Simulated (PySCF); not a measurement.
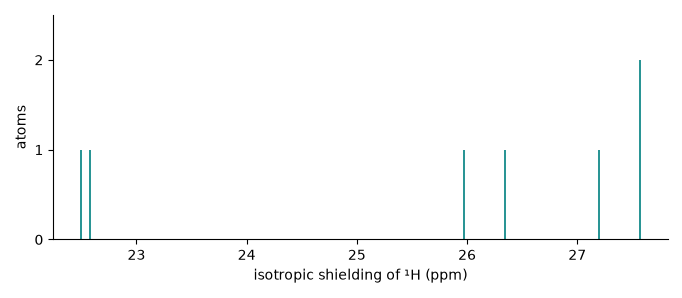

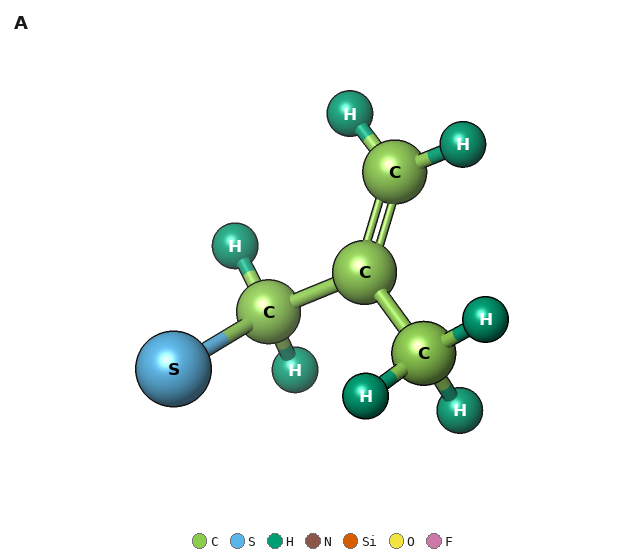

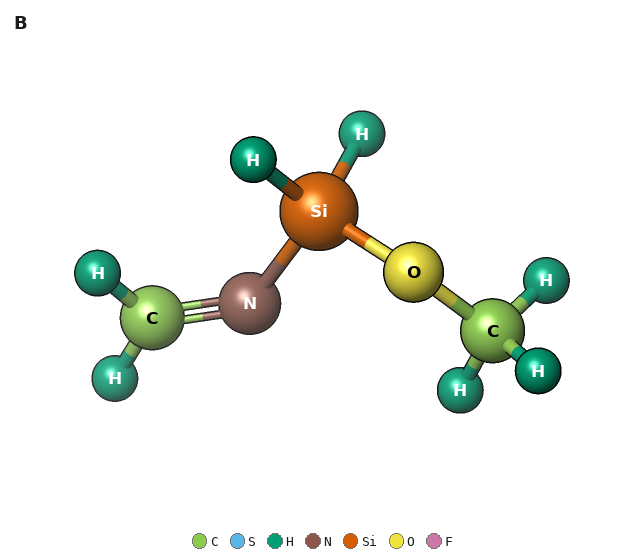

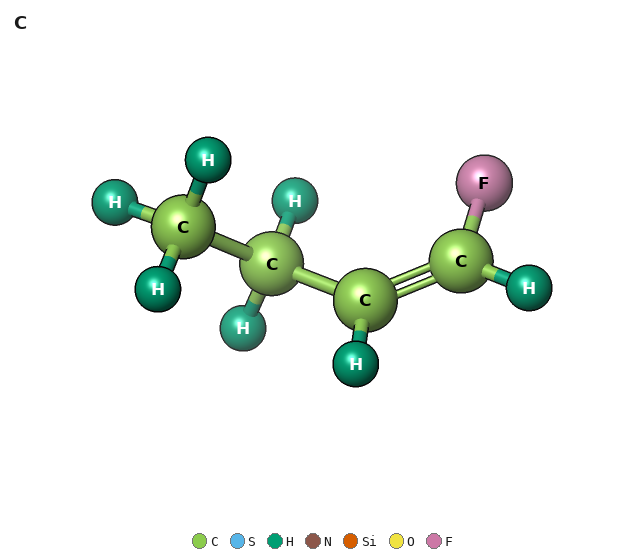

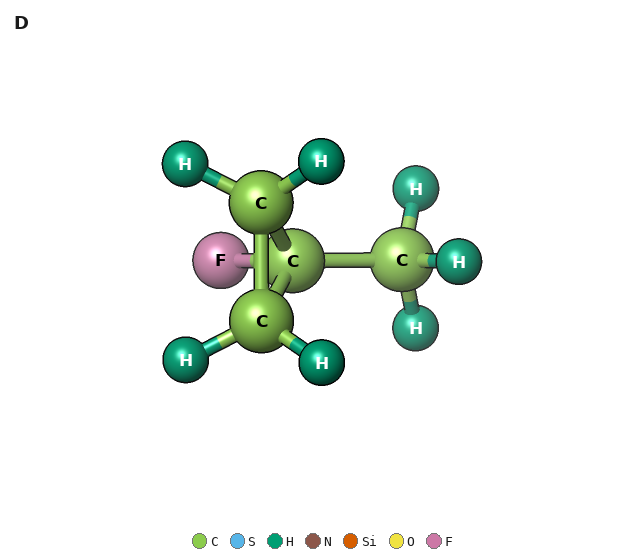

The sticks are computed shieldings of one of the molecules, for one fixed geometry (PBE0-D3(BJ)/def2-SVP) with near-equal lines merged to their mean. Low shielding means a high chemical shift. Method: GIAO PBE0/pcSseg-2 NMR shielding, non-relativistic, gas phase (PySCF 2.14.0).

**Which molecule gives this pattern?**

B, `C=N[SiH2]OC`. Its 7 H atoms give lines at 22.50, 22.58, 25.97, 26.34, 27.20, 27.57 (2 atoms) ppm.

Timing: 4 timed runs behind this (PBE0/pcSseg-2 NMR shielding; inputs of 12 atoms) needed 21 to 57 s of wall time each, on one thread (processor not recorded).
